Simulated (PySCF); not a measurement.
## Single-point calculation, with input and output: PH3F (charge +1)

System: PH3F, charge +1, multiplicity 3, SMILES F[PH3+].
Method: wB97X-V/STO-3G, UKS (PySCF 2.14.0).

The geometry is that of the parent species in another charge or spin state. The geometry comes from this level: GFN2-xTB.

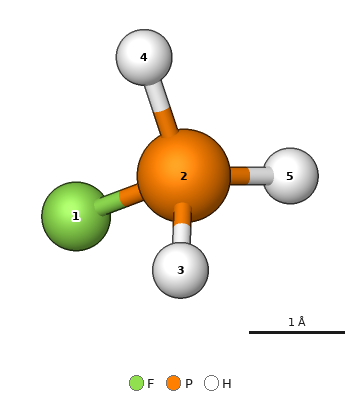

The input geometry (ball-and-stick view, seen at a tilt; atoms are numbered from 1 in the order of the input).

Key numbers

| quantity | value |
| --- | --- |
| outcome | converged |
| total energy | −437.014016 hartree |
| basis functions | 17 |
| ⟨S²⟩ | 2.003 |
| hardware | 1 thread of Arm Neoverse V1, 24 GiB of memory available, shared host |
| wall time | 24 s |
| peak memory | 0.2 GiB |

Notes

Also noted for this run: dipole of an ion depends on the origin.

Input file (job.py)
```python
from pyscf import gto, dft

mol = gto.M(
    atom=[
    ('F', (-1.365490, 0.250400, 0.341100)),
    ('P', (0.122590, -0.022380, -0.030680)),
    ('H', (0.038180, -0.428620, -1.349370)),
    ('H', (0.486130, -1.008290, 0.868130)),
    ('H', (0.718590, 1.208890, 0.170830)),
],
    basis='sto-3g',
    verbose=3,
    max_memory=1860,
    spin=2,
    charge=1,
)

mf = dft.UKS(mol)
mf.xc = 'wb97x-v'
mf.nlcgrids.level = 1
mf.conv_tol = 1e-10
mf.grids.level = 5
mf.kernel()
if not mf.converged:
    mf = mf.newton().run(mf.mo_coeff, mf.mo_occ)

e_tot = mf.e_tot
print('E(%s) = %.9f' % ('WB97X-V', e_tot))
```

Run as:
```bash
OMP_NUM_THREADS=1 python job.py
```

The program's output
```
WARN: HOMO 0.151284005802271 >= LUMO -0.429892898878351

WARN: HOMO -0.285521708660876 >= LUMO -0.294672677714439

WARN: HOMO -0.318071398089829 >= LUMO -0.398733748738204

WARN: HOMO -0.318300842631254 >= LUMO -0.369614421437916

WARN: HOMO -0.328655056045989 >= LUMO -0.368389646323595

WARN: HOMO -0.330149496983629 >= LUMO -0.361989852151587

WARN: HOMO -0.329818498859861 >= LUMO -0.361842529850234

WARN: HOMO -0.330582286532543 >= LUMO -0.359899928813165

WARN: HOMO -0.329964655669317 >= LUMO -0.360356972090775

WARN: HOMO -0.330201583018676 >= LUMO -0.36008186572652

WARN: HOMO -0.330163720659465 >= LUMO -0.360120405753358

WARN: HOMO -0.330152847579838 >= LUMO -0.36012436701655

WARN: HOMO -0.330156668772394 >= LUMO -0.360121435120018

WARN: HOMO -0.330155260494478 >= LUMO -0.360123863285401

WARN: HOMO -0.330155288822822 >= LUMO -0.360123886983749

converged SCF energy = -437.014015610047  <S^2> = 2.0025976  2S+1 = 3.0017313
E(WB97X-V) = -437.014015610
```
